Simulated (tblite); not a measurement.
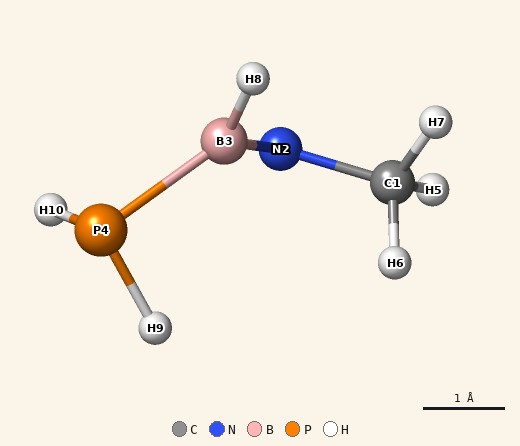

This is the input geometry for a relaxation of CH₆BNP (multiplicity 2). Style: ball-and-stick. Shown at a tilt.

All numbers below come from GFN2-xTB geometry optimisation, gas phase in tblite.

```xyz
10

C     1.4657   -0.6710    0.2613
N     0.3780   -0.2747   -0.6562
B    -0.3598    0.9181   -0.0713
P    -2.2437    0.7772    0.3467
H     1.9856   -1.5462   -0.1571
H     1.0433   -0.9635    1.2517
H     2.1956    0.1596    0.3749
H     0.1969    1.9534    0.0994
H    -2.0678   -0.4775    1.0874
H    -2.5850    0.1294   -0.9004
```

**Where does the relaxation end?**

H8 moves most after the best rigid fit: 1.06 Å. Largest moves by element: H 1.06 Å, N 0.95 Å, P 0.40 Å, B 0.27 Å, C 0.16 Å. Among the contacts that change: N2–B3 1.520 → 1.296 Å, B3–P4 1.935 → 2.020 Å, C1–N2 1.477 → 1.394 Å, P4–H9 1.468 → 1.393 Å. Among the angles between lasting bonds that change: C1–N2–B3 109.2° → 157.6°, N2–B3–H8 120.8° → 130.7°, P4–B3–H8 119.3° → 112.5°. Among other motions, groups turn about N2–B3 by about 110°, C1–N2 by about 85°, B3–P4 by about 70°. The energy falls by 1.625 eV in 85 geometry steps. Cost: 0.26 s on 1 thread of Arm Neoverse V2, on a shared host.

Final geometry:

```xyz
10

C     1.4543   -0.7117    0.4202
N     0.7189    0.3753   -0.0487
B    -0.3044    1.1564   -0.1942
P    -2.0579    0.5093    0.5732
H     1.4447   -1.5328   -0.3044
H     1.0766   -1.0787    1.3842
H     2.4939   -0.3988    0.5731
H    -0.4079    2.1806   -0.7416
H    -1.7451   -0.8463    0.6463
H    -2.6644    0.3514   -0.6717
```

After the run, drawn alike:

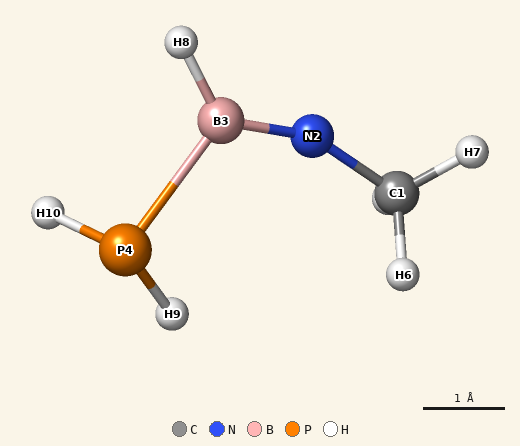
